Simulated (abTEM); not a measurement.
# Simulated microscope pictures of BaAu₂ along [001]

BaAu₂ (space group P6/mmm, No. 191), with a = 4.927 Å and c = 4.183 Å. Multislice simulation (abTEM) with 200 keV electrons focused to a probe of 21 mrad half-angle, through 34 Å of crystal along [001], averaged over 2 snapshots of vibrating atoms. The potential is that of free atoms plus the change by bonding from a density by PBE in GPAW (a 450 eV cutoff and 6 × 6 × 6 k-points). The annular bright-field detector collects from 10 to 21 mrad. Columns that are equal by symmetry are averaged.

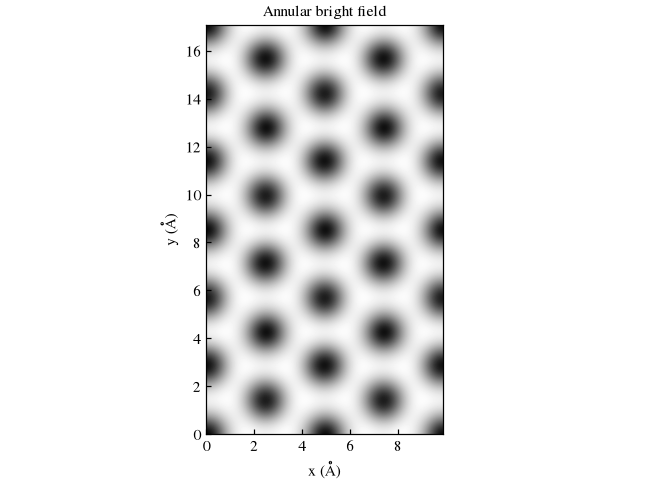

In the annular bright field atoms are dark: the Ba column lies about 37 % under the open gap and Au about 37 %.

Whether BaAu₂ takes this structure at room conditions isn't tested here.

Cost of the run (abTEM, STEM image, BaAu2): 73 s of wall time on 1 thread of Intel Xeon at 2.80GHz (Skylake/Cascade Lake), shared host.
